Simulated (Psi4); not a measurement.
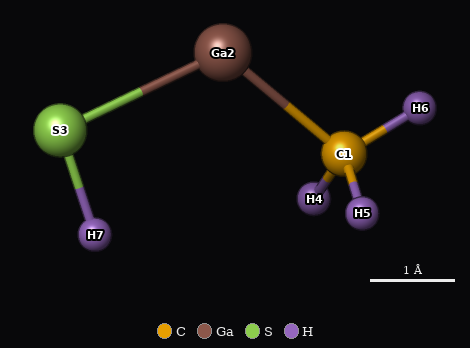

*The structure as given in the input (ball-and-stick view, seen at a tilt; atoms are numbered from 1 in the order of the input). Sticks mark near contacts.*

Bond lengths as drawn: C–Ga 2.00 Å, C–H 1.09 Å, Ga–S 2.24 Å and H–S 1.35 Å.

**Energy and gradient calculation of CH₄GaS**

System: CH₄GaS, multiplicity 2.
Method: r2SCAN/cc-pVDZ, UKS (Psi4 1.11).

The run did not end well. The geometry comes from this level: PBE0-D4/def2-TZVP.

**Input file (job.py)**
```python
import psi4

psi4.set_memory('1600 MB')
psi4.set_num_threads(1)
psi4.set_output_file('run.log', False)

geom = psi4.geometry("""
0 2
C     -0.760700     0.655100    -0.343900
Ga     0.076900    -0.018700     1.337900
S      1.747300    -1.497800     1.144600
H     -1.160100    -0.200800    -0.893900
H      0.016300     1.134100    -0.945000
H     -1.560200     1.367200    -0.145000
H      1.701900    -1.507300    -0.200600
units angstrom
symmetry c1
""")

psi4.set_options({
    'basis': 'cc-pVDZ',
    'reference': 'uks',
    'scf_type': 'df',
    'damping_percentage': 30,
})

energy_value = psi4.gradient('r2scan')
print('gradient / Eh bohr^-1')
print(energy_value.np.round(6))
```

Command:
```bash
python job.py
```

**The program's output**
```
h
    h
    h

    -----------------------------------------------------------------------

    Memory:     1.5 GiB
    Threads:    1
                ecpint, einsums, f̶o̶r̶t̶e̶, gauxc, gcp, g̶d̶m̶a̶, geometric, g̶p̶u̶_̶d̶f̶c̶c̶,
                i̶n̶t̶e̶g̶r̶a̶t̶o̶r̶x̶x̶, i̶p̶i̶, libefp, m̶d̶i̶, m̶p̶2̶d̶, m̶r̶c̶c̶, ooo,
                o̶p̶e̶n̶f̶e̶r̶m̶i̶o̶n̶p̶s̶i̶4̶, pcmsolver, p̶s̶i̶4̶f̶o̶c̶k̶c̶i̶, p̶s̶i̶x̶a̶s̶,
                p̶y̶e̶i̶n̶s̶u̶m̶s̶, r̶e̶s̶p̶, s̶i̶m̶i̶n̶t̶, s̶n̶s̶m̶p̶2̶,
                v̶2̶r̶d̶m̶_̶c̶a̶s̶s̶c̶f̶

gradient() will perform analytic gradient computation.

   => Loading Basis Set <=

    Name: CC-PVDZ
    Role: ORBITAL
    Keyword: BASIS

         ---------------------------------------------------------
                                   SCF
                              UKS Reference
                        1 Threads,   1525 MiB Core
         ---------------------------------------------------------

  ==> Geometry <==

    Molecular point group: c1
    Full point group: C1

    Geometry (in Angstrom), charge = 0, multiplicity = 2:

       Center              X                  Y                   Z               Mass
    ------------   -----------------  -----------------  -----------------  -----------------
         C           -1.197091820573     1.001601626967    -1.391393962038    12.000000000000
         GA          -0.359491820573     0.327801626967     0.290406037962    68.925573500000
         S            1.310908179427    -1.151298373033     0.097106037962    31.972071174400
         H           -1.596491820573     0.145701626967    -1.941393962038     1.007825032230
         H           -0.420091820573     1.480601626967    -1.992493962038     1.007825032230
         H           -1.996591820573     1.713701626967    -1.192493962038     1.007825032230
         H            1.265508179427    -1.160798373033    -1.248093962038     1.007825032230

  Running in c1 symmetry.

  Rotational constants: A =      0.47587  B =      0.10272  C =      0.08586 [cm^-1]
  Rotational constants: A =  14266.24693  B =   3079.36421  C =   2573.87478 [MHz]
  Nuclear repulsion =  229.407760055106110

  Charge       = 0
  Multiplicity = 2
  Electrons    = 57
  Nalpha       = 29
  Nbeta        = 28

  ==> Algorithm <==

  SCF Algorithm Type is DF.
  DIIS enabled.
  MOM disabled.
  Fractional occupation disabled.
  Guess Type is SAD.
  Energy threshold   = 1.00e-08
  Density threshold  = 1.00e-08
  Integral threshold = 1.00e-12

  ==> Primary Basis <==

  Basis Set: CC-PVDZ
    Blend: CC-PVDZ
    Number of shells: 37
    Number of basis functions: 79
    Number of Cartesian functions: 83
    Spherical Harmonics?: true
    Max angular momentum: 2

  ==> DFT Potential <==

   => LibXC <=

    Version 7.1.2

   => Composite Functional: R2SCAN <=

    r2SCAN Meta-GGA XC Functional  (0.1021/acs.jpclett.0c02405)

    Deriv               =              1
    GGA                 =           TRUE
    Meta                =           TRUE

    Exchange Hybrid     =          FALSE
    MP2 Hybrid          =          FALSE

   => Exchange Functionals <=

    1.0000   XC_MGGA_X_R2SCAN

   => Correlation Functionals <=

    1.0000   XC_MGGA_C_R2SCAN

   => LibXC Density Thresholds  <==

    XC_MGGA_C_R2SCAN:  1.00E-15
    XC_MGGA_X_R2SCAN:  1.00E-11

   => Molecular Quadrature <=

    Radial Scheme          =       TREUTLER
    Pruning Scheme         =           NONE
    Nuclear Scheme         =       TREUTLER

    Blocking Scheme        =         OCTREE
    BS radius alpha        =              1
    Pruning alpha          =              1
    Radial Points          =             75
    Spherical Points       =            302
    Total Points           =         151576
    Total Blocks           =           1174
    Max Points             =            256
    Max Functions          =             79
    Weights Tolerance      =       1.00E-15

   => Loading Basis Set <=

    Name: (CC-PVDZ AUX)
    Role: JKFIT
    Keyword: DF_BASIS_SCF

  ==> Integral Setup <==

  DFHelper Memory: AOs need 0.023 GiB; user supplied 0.330 GiB.
  SCF_SUBTYPE=INCORE selected. In-core MEM_DF algorithm will be used.
  Using in-core AOs.

  ==> MemDFJK: Density-Fitted J/K Matrices <==

    J tasked:                   Yes
    K tasked:                    No
    wK tasked:                   No
    Memory [MiB]:               337
    Algorithm:                 Core
    Schwarz Cutoff:           1E-12
    Mask sparsity (%):       0.0000
    Fitting Condition:        1E-10

   => Auxiliary Basis Set <=

  Basis Set: (CC-PVDZ AUX)
    Blend: CC-PVDZ-JKFIT
    Number of shells: 143
    Number of basis functions: 445
    Number of Cartesian functions: 520
    Spherical Harmonics?: true
    Max angular momentum: 3

  Cached 100.0% of DFT collocation blocks in 0.788 [GiB].

  Minimum eigenvalue in the overlap matrix is 1.6121183424E-02.
  Reciprocal condition number of the overlap matrix is 3.1650951790E-03.
    Using symmetric orthogonalization.

  ==> Pre-Iterations <==

  SCF Guess: Superposition of Atomic Densities via on-the-fly atomic UHF (no occupation information).

   -------------------------
    Irrep   Nso     Nmo
   -------------------------
     A         79      79
   -------------------------
    Total      79      79
   -------------------------

  ==> Iterations <==

                           Total Energy        Delta E     RMS |[F,P]|

   @DF-UKS iter SAD: -2359.56423600890002   -2.35956e+03   0.00000e+00
   @DF-UKS iter   1: -2362.19521828112329   -2.63098e+00   1.59502e-02 DIIS/ADIIS
   @DF-UKS iter   2: -2349.08775817808055    1.31075e+01   8.99164e-02 DIIS/ADIIS/DAMP=30%
```

**Standard output**
```
Traceback (most recent call last):
  [frames left out]
Exception: ADIIS minimization failed. File a bug, and include your entire input and output files.
```

**Outcome**

```csv
quantity,value
outcome,not converged
hardware,"1 thread of AMD EPYC (Zen 2), 16 GiB of memory available, shared host"
wall time,14 s
peak memory,1.1 GiB
```

The run did not converge: “Exception: ADIIS minimization failed. File a bug, and include your entire input and output files.” Its last values are not results.
